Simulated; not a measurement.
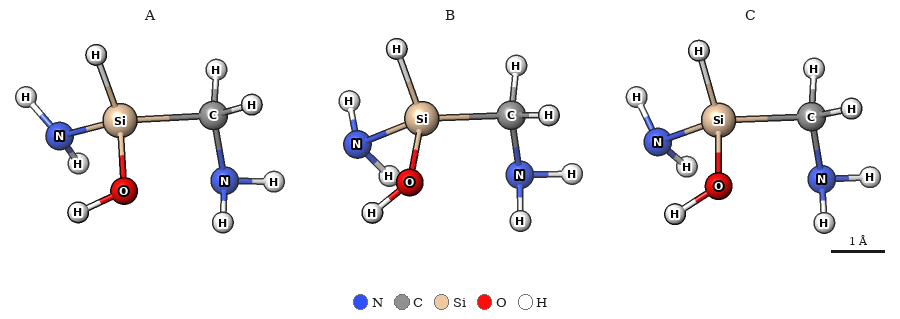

3 geometries from one relaxation of CH8N2OSi (coarse preliminary run), in shuffled order. Style: ball-and-stick. Shown at a tilt.

The start comes from a force field.

All numbers below come from an electronic-structure code, RKS PBE-D4/def2-SVP. (force threshold 0.03 eV/Å; at most 200 steps)

**Put them in the order of the run, from the start to the converged end.**

B, C, A. They are steps 0, 2, 9, at +12.5 kcal/mol, +1.70 kcal/mol relative to the last. An H atom moves most after the best rigid fit: 0.49 Å. By element the largest moves are H 0.49 Å, O 0.35 Å, N 0.25 Å, Si 0.10 Å, C 0.05 Å. Near-neighbour distances that change, for instance: C–H 1.078 → 1.121 Å, H–O 0.932 → 0.974 Å, O–Si 1.652 → 1.692 Å, H–N 1.068 → 1.029 Å. Among the angles between lasting bonds that change: Si–N–H 98.5° → 115.5°, Si–N–H 105.0° → 120.0°, C–Si–O 115.0° → 101.8°. Among other motions, groups turn about O–Si by about 30°. Over 8 accepted moves (9 points after the start) the energy falls by 12.5 kcal/mol. The largest force component goes from 2.7 to 0.0085 eV/Å. The line search rejected the trial step at point 3 of the run, counted from 0.

The run behind this (13 atoms in its input) needed 13 s of wall time on 4 threads of Arm Neoverse V2. Launch command: `dft run in.yaml --threads 4 --pin off --events-out ev --progress --plain --max-ram 10444MiB`. The host was shared, so the time is rough. The program was a development build.
